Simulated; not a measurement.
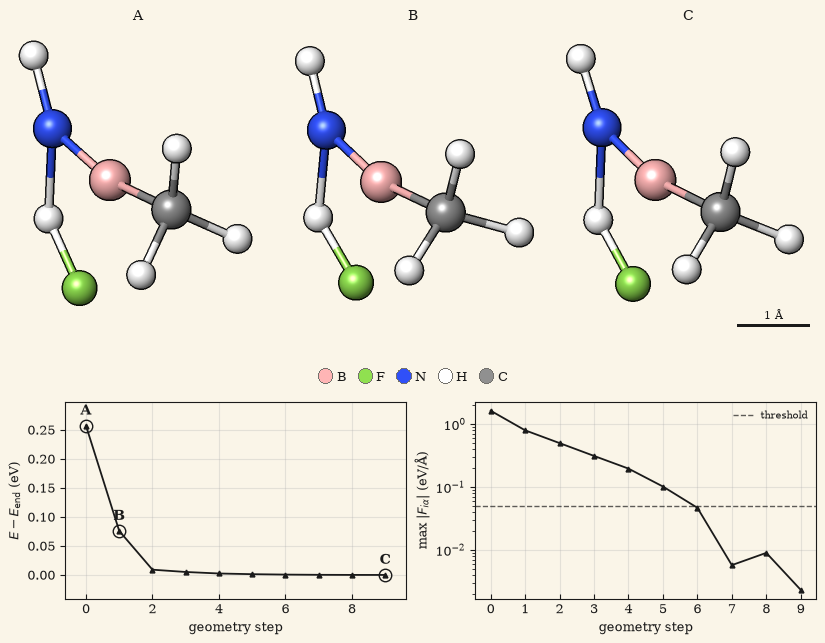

Frames of a saddle-point search of CH$_{5}$BFN, marked on the history of the run. The picture is a ball-and-stick view, seen from a free direction.

Level of theory: RKS wB97X-V/def2-mTZVP.

The input:
```yaml
crystal:
  periodic: [false, false, false]
  atoms:
    - {symbol: B, position_ang: [0.058367, -0.242166, -0.006525]}
    - {symbol: F, position_ang: [0.116893, -0.068574, 1.866713]}
    - {symbol: N, position_ang: [0.195337, -1.539044, 0.133250]}
    - {symbol: H, position_ang: [0.311184, -1.109558, 1.485788]}
    - {symbol: C, position_ang: [-0.255344, 1.093548, -0.641343]}
    - {symbol: H, position_ang: [0.313546, -2.364592, -0.513345]}
    - {symbol: H, position_ang: [0.568404, 1.759955, -0.371151]}
    - {symbol: H, position_ang: [-1.140842, 1.615093, -0.139194]}
    - {symbol: H, position_ang: [-0.473947, 0.937009, -1.709077]}
basis:
  gaussian: {orbitals: def2-mTZVP}
hamiltonian: {xc: {name: wB97X-V}}
saddle:
  f_tol: 0.05
  max_steps: 40
  mode_guess:
    - [-0.0228, -0.1524, -0.4856]
    - [0.0833, -0.3215, 0.3463]
    - [-0.0182, 0.0132, -0.2382]
    - [-0.0300, 0.5126, 0.4270]
    - [-0.0003, 0.0113, 0.0097]
    - [-0.0135, -0.0365, -0.0671]
    - [0.0043, -0.0072, 0.0022]
    - [-0.0098, -0.0196, -0.0053]
    - [0.0070, 0.0001, 0.0111]
```

Run as
```bash
dft run in.yaml --threads 2 --pin off --events-out ev --progress --plain --max-ram 4352MiB
```

### Describe the path.

H9 moves most after the best rigid fit: 0.13 Å. By element the largest moves are H 0.13 Å, F 0.09 Å, B 0.06 Å, N 0.04 Å, C 0.04 Å. Near-neighbour distances that change, for instance: F2–H4 1.125 → 1.069 Å, N3–H6 1.055 → 1.005 Å, C5–H8 1.144 → 1.093 Å, B1–F2 1.882 → 1.849 Å. Bond angles that change, for instance: H7–C5–H9 118.4° → 108.3°, H7–C5–H8 101.4° → 107.5°, B1–C5–H7 106.2° → 110.9°. The energy falls by 0.257 eV in 9 geometry steps. Largest force component: 1.6 eV/Å at the start, 0.0023 eV/Å at the end. The run took 5.5 min on 2 threads of Arm Neoverse V1 (shared host). From step 0 to 1: H7 moves most (0.16 Å), energy −0.181 eV. From step 1 to 9: H7 moves most (0.13 Å), energy −0.076 eV.
